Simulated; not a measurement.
# Atomic motion in the optical modes of GeSe₂

GeSe₂ (space group Fm3̄m, No. 225); a = 6.599 Å. Drawn are two of the zone-centre modes. The arrows give direction and relative size of each atom's displacement. Modes computed with PBE by linear response (a plane-wave cutoff of 420 eV and 12 × 12 × 12 k-points), at the computed lattice constants.

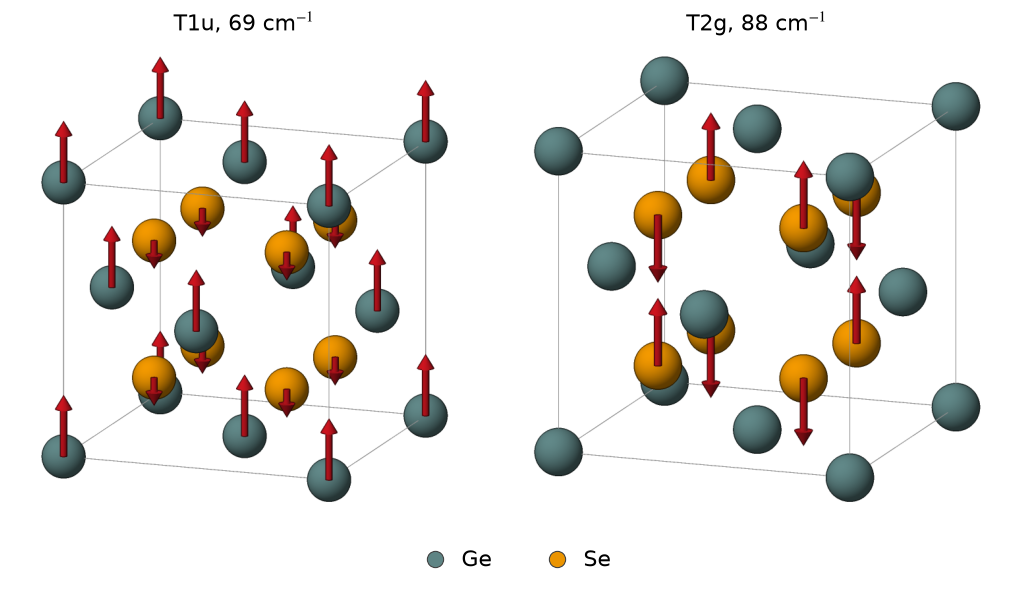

The T1u mode at 69 cm⁻¹ is threefold, so the motion can also point elsewhere; in it Ge has 68 % of the kinetic energy. The T2g mode at 88 cm⁻¹ is threefold, so the motion can also point elsewhere; in it the Ge atom stays at rest and the Se atoms move.

Away from the zone centre this structure has imaginary frequencies with PBE, so it isn't stable at this level.

The structure was drawn up for calculations; no measured crystal of this kind stands behind it.

Measured cost: 28 s on 4 threads of Arm Neoverse V2, shared host (DFPT phonons, PBE, GeSe2, 3 atoms, k-mesh 12×12×12, cutoff 420 eV).
